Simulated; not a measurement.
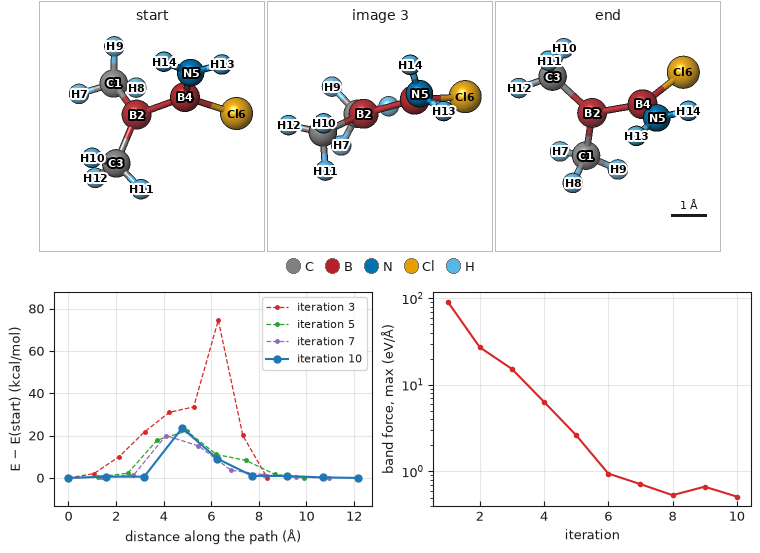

A nudged-elastic-band calculation for C2H8B2ClN. Images are numbered from 0 (start) to 8 (end). The plot follows the band through its iterations. Style: ball-and-stick. Shown from a free direction.

All numbers below come from RKS PBE/def2-SVP. Run with 7 movable images; climbing image; force threshold 0.05 eV/Å; iteration limit 10; starting path through a guess of the saddle point.

How did the profile develop, and is the result final?

The result isn't final. The band hadn't converged when the run stopped after 10 iterations. The largest component of the band force went from 92 to 0.51 eV/Å. The barrier read from it is provisional: over the last two iterations the highest image moved from 18.7 kcal/mol to 23.6 kcal/mol. The iteration limit was low. The first iteration put the highest image at 569.7 kcal/mol. The two ends have the same energy, and the highest point, image 3, lies 23.6 kcal/mol above the start.

Cost: the PBE/def2-SVP path search behind this (14 atoms in its input) lasted 1.7 min of wall time on 2 threads of Intel Xeon 6975P-C (Granite Rapids). The host was shared with other jobs. The program was a development build.
